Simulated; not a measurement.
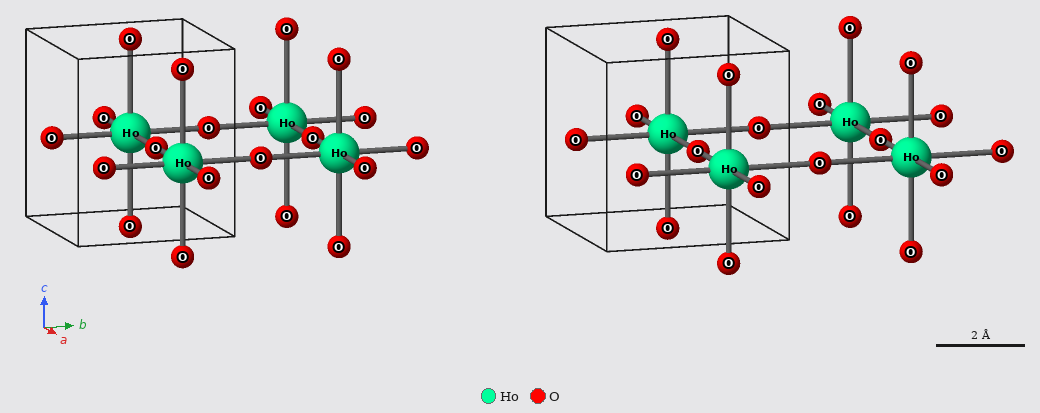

Two geometries of crystalline HoO$_{3}$ (a generated structure, set up in P4/mmm) (coarse preliminary run), drawn at one scale. One is the start of a relaxation, the other its converged end. Style: ball-and-stick. Shown: the cell of the calculation, repeated 2 × 2 × 1 with one cell outlined, slightly off an axis.

The calculation used DFT PBE, scalar-relativistic, plane waves, PAW; 4f electrons in the core of a trivalent norm-conserving potential. Settings: plane-wave cutoff 690 eV; k-point mesh 4 × 4 × 4; occupations gaussian; smearing width 0.1 eV; no spin polarisation; cell and atoms relaxed; force threshold 0.04 eV/Å; at most 70 steps.

Which of the two is the end point?

Answer. The right one is the relaxed one. The atoms keep their places relative to the cell (all moves are under 0.005 Å). Cell: a = b 3.773 → 4.401 Å (+16.6 %), c 4.369 → 4.402 Å (+0.8 %). Volume +37.1 %. Near-neighbour distances that change, for instance: Ho–O 1.887 → 2.201 Å, Ho–O 2.184 → 2.201 Å. The space group (tolerance 0.01 Å) goes from P4/mmm (No. 123) to Pm-3m (No. 221). Over 6 accepted moves (8 points after the start) the energy falls by 2.351 eV per cell of the calculation. All forces vanish by symmetry, so only the cell relaxes. The pressure goes from 36.18 to 0.02 GPa. The SCF was repeated twice at an unchanged geometry on a basis and grid sized afresh for the cell, which shifted the energy by 23.8 meV per cell of the calculation at most. Cost: 71 s on 1 thread of Intel(R) Xeon(R) Processor @ 2.50GHz (Skylake/Cascade Lake), with other jobs on the host, peak memory 0.4 GiB.

Limits of the set-up: the k-point mesh is coarse for a cell with partly filled bands; an odd number of electrons was run without spin polarisation, which fails if the electron would localise.
